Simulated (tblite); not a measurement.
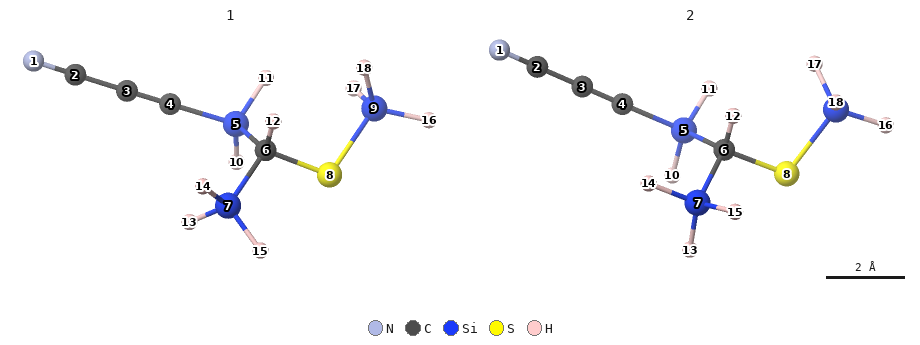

Two geometries of C₄H₉NSSi₃, drawn at one scale. One is the start of a relaxation, the other its converged end. The picture is a ball-and-stick view, seen from a free direction.

All numbers below come from GFN2-xTB geometry optimisation, gas phase (tblite 0.8.0). 

**Which geometry has the lower energy?**

Structure 2 is the relaxed one. H15 moves most after the best rigid fit: 1.30 Å. By element the largest moves are H 1.30 Å, S 0.62 Å, Si 0.55 Å, N 0.50 Å, C 0.45 Å. Near-neighbour distances that change, for instance: C2–C3 1.428 → 1.363 Å, Si5–C6 1.846 → 1.903 Å, C6–Si7 1.861 → 1.909 Å, C4–Si5 1.822 → 1.855 Å. Among the angles between lasting bonds that change: S8–Si9–H16 112.4° → 103.6°, C6–S8–Si9 106.5° → 100.7°, Si5–C6–Si7 112.1° → 117.7°. Among other motions, groups turn about C6–Si7 by about 45°, C6–S8 by about 40°. After 179 geometry steps the energy has fallen by 0.437 eV. The run took 1.8 s on 1 thread of Arm Neoverse V2 (shared host).
